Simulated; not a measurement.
## Two runs on C$_{2}$H$_{8}$OSn

System: C$_{2}$H$_{8}$OSn, SMILES C[CH](O)[SnH3].
Method of run A: RKS PBE-D4/def2-TZVPP.

The geometry comes from this level: PBE0-D4/def2-TZVP. Text and figures count atoms from 1; the logs count them from 0 in places.

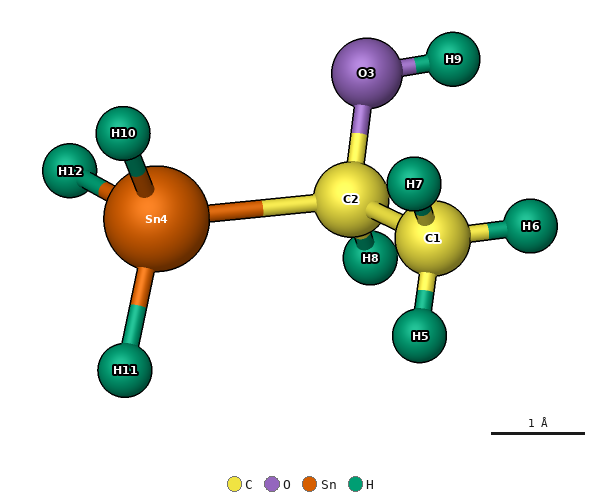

The input geometry (ball-and-stick view, seen at a tilt; atoms are numbered from 1 in the order of the input). Sticks mark near contacts. Bond lengths as drawn: C–C 1.51 Å, C–H 1.09 to 1.10 Å, C–O 1.42 Å, C–Sn 2.17 Å, H–O 0.96 Å and H–Sn 1.71 Å.

Input, run A:
```yaml
crystal:
  periodic: [false, false, false]
  atoms:
    - {symbol: C, position_ang: [-0.990944, 1.037495, 0.197208]}
    - {symbol: C, position_ang: [-0.189503, -0.194844, 0.557667]}
    - {symbol: O, position_ang: [0.774321, 0.068216, 1.565349]}
    - {symbol: Sn, position_ang: [0.944976, -0.974773, -1.118709]}
    - {symbol: H, position_ang: [-1.729380, 0.816113, -0.578124]}
    - {symbol: H, position_ang: [-1.538546, 1.414298, 1.071022]}
    - {symbol: H, position_ang: [-0.344190, 1.842045, -0.161601]}
    - {symbol: H, position_ang: [-0.872177, -0.992445, 0.882021]}
    - {symbol: H, position_ang: [0.323127, 0.444549, 2.328625]}
    - {symbol: H, position_ang: [1.985849, 0.248624, -1.698844]}
    - {symbol: H, position_ang: [-0.136697, -1.424940, -2.368301]}
    - {symbol: H, position_ang: [1.850164, -2.339539, -0.642414]}
basis:
  gaussian: {orbitals: def2-TZVPP}
hamiltonian: {xc: pbe, dispersion: d4}
output: {forces: true, orbitals: {seedname: orbitals}}
```

Launched with:
```bash
dft run in.yaml --threads 4 --pin off --events-out ev --progress --plain --max-ram 10444MiB
```

Hardware: 4 threads of Arm Neoverse V2, 23 GiB of memory available, shared host.

Output (run A):
```
Functional definition: PBE
  parameter kappa = 0.804
  parameter beta = 0.06672455060314922
  exchange = pbe_x(kappa = kappa, mu = beta*pi^2/3)
  correlation = pbe_c(beta = beta)
1371 factors; their error is unknown
mean field evaluation 1: about -10065.2786 eV, gradient 7.7e1 eV
mean field evaluation 2: about -9980.2839 eV, gradient 1.8e2 eV
mean field evaluation 4: about -10077.8114 eV, gradient 1.4e1 eV
mean field evaluation 8: about -10078.2417 eV, gradient 1.0e-1 eV
mean field evaluation 16: about -10078.2158 eV, gradient 1.1e-2 eV
mean field -10078.21579728 eV, -370.3675992900 hartree, gradient 2.2e-5 eV, S^2 0.000000; 0 other end points of the search recorded, 0 dependent functions left out
the calculation of the forces begins
reference -10078.21585423 eV, -370.3676013827 hartree; 25, 25 occupied and 230, 230 virtual orbitals, 1371 factors
Total energy: -10078.44696753 eV, -370.3760946399 hartree
Atom 0 at    -0.990944     1.037495     0.197208 Å, force    -0.009894     0.002797    -0.054155 eV/Å
Atom 1 at    -0.189503    -0.194844     0.557667 Å, force    -0.209084     0.018714    -0.065031 eV/Å
Atom 2 at     0.774321     0.068216     1.565349 Å, force     0.612512    -0.110768    -0.014823 eV/Å
Atom 3 at     0.944976    -0.974773    -1.118709 Å, force     0.044639    -0.051118    -0.087388 eV/Å
Atom 4 at    -1.729380     0.816113    -0.578124 Å, force    -0.160505    -0.026157    -0.157307 eV/Å
Atom 5 at    -1.538546     1.414298     1.071022 Å, force    -0.108807     0.072570     0.174799 eV/Å
Atom 6 at    -0.344190     1.842045    -0.161601 Å, force     0.117221     0.162244    -0.072986 eV/Å
Atom 7 at    -0.872177    -0.992445     0.882021 Å, force    -0.156120    -0.196428     0.029410 eV/Å
Atom 8 at     0.323127     0.444549     2.328625 Å, force    -0.226298     0.189884     0.380732 eV/Å
Atom 9 at     1.985849     0.248624    -1.698844 Å, force     0.103716     0.122794    -0.055941 eV/Å
Atom 10 at    -0.136697    -1.424940    -2.368301 Å, force    -0.102866    -0.045624    -0.123627 eV/Å
Atom 11 at     1.850164    -2.339539    -0.642414 Å, force     0.095485    -0.138908     0.046318 eV/Å
Dipole moment:    -0.359676     0.130235     0.173130 e Å
```

For run B the input was changed thus:
```diff
-hamiltonian: {xc: pbe, dispersion: d4}
+hamiltonian: {xc: {name: B3LYP}, dispersion: d4}
```

Predict how the results change.

The total energies belong to different models, so their difference says nothing on which is more stable or more accurate. The largest force goes from 0.623 to 0.345 eV/Å. The HOMO goes from −6.24 to −7.35 eV. The LUMO goes from −0.40 to 0.09 eV. On the same kind of shared host run B took about 1.9 times as long.

Output (run B):
```
Functional definition: B3LYP
  parameter a0 = 0.2
  parameter ax = 0.72
  parameter ac = 0.81
  exchange = (1 - a0 - ax)*slater_x + ax*b88_x + a0*exact_x
  correlation = (1 - ac)*vwn_rpa_c + ac*lyp_c
1415 factors; their error is unknown
mean field evaluation 1: about -10076.2812 eV, gradient 6.8e1 eV
mean field evaluation 2: about -10063.1872 eV, gradient 1.0e2 eV
mean field evaluation 4: about -10085.9018 eV, gradient 5.7e0 eV
mean field evaluation 8: about -10085.9661 eV, gradient 1.6e-1 eV
mean field evaluation 16: about -10086.0134 eV, gradient 9.1e-4 eV
mean field -10086.01335622 eV, -370.6541542956 hartree, gradient 4.1e-5 eV, S^2 0.000000; 0 other end points of the search recorded, 0 dependent functions left out
the calculation of the forces begins
reference -10086.01367734 eV, -370.6541660968 hartree; 25, 25 occupied and 230, 230 virtual orbitals, 1415 factors
Total energy: -10086.38626231 eV, -370.6678583417 hartree
Atom 0 at    -0.990944     1.037495     0.197208 Å, force    -0.120534     0.178353    -0.054338 eV/Å
Atom 1 at    -0.189503    -0.194844     0.557667 Å, force    -0.285110    -0.182643    -0.067464 eV/Å
Atom 2 at     0.774321     0.068216     1.565349 Å, force     0.181544     0.061540     0.241125 eV/Å
Atom 3 at     0.944976    -0.974773    -1.118709 Å, force     0.095451    -0.074096    -0.134551 eV/Å
Atom 4 at    -1.729380     0.816113    -0.578124 Å, force     0.029009     0.019955     0.036423 eV/Å
Atom 5 at    -1.538546     1.414298     1.071022 Å, force     0.023681    -0.007949    -0.038852 eV/Å
Atom 6 at    -0.344190     1.842045    -0.161601 Å, force    -0.044616    -0.035403     0.017486 eV/Å
Atom 7 at    -0.872177    -0.992445     0.882021 Å, force     0.044748     0.051160    -0.016718 eV/Å
Atom 8 at     0.323127     0.444549     2.328625 Å, force     0.041291     0.014468     0.065896 eV/Å
Atom 9 at     1.985849     0.248624    -1.698844 Å, force     0.036029     0.041823    -0.020232 eV/Å
Atom 10 at    -0.136697    -1.424940    -2.368301 Å, force    -0.036283    -0.017042    -0.044799 eV/Å
Atom 11 at     1.850164    -2.339539    -0.642414 Å, force     0.034790    -0.050167     0.016023 eV/Å
Dipole moment:    -0.372114     0.125175     0.160384 e Å
```

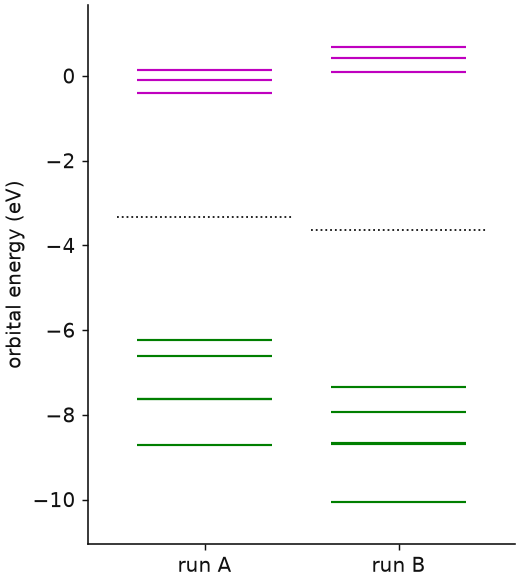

The five highest filled and three lowest empty orbital energies of the two runs; the dotted lines part filled from empty levels. The HOMO–LUMO gap is 5.84 eV in run A and 7.44 eV in run B.

The two runs side by side:

| quantity | run A | run B |
| --- | --- | --- |
| outcome | converged | converged |
| total energy (hartree) | −370.376095 | −370.667858 |
| HOMO (eV) | −6.24 | −7.35 |
| LUMO (eV) | −0.40 | 0.09 |
| dipole moment (D) | 2.02 | 2.04 |
| largest force (eV/Å) | 0.623 | 0.345 |
| basis functions | 255 | 255 |
| wall time (shared host) | 2.1 s | 3.9 s |
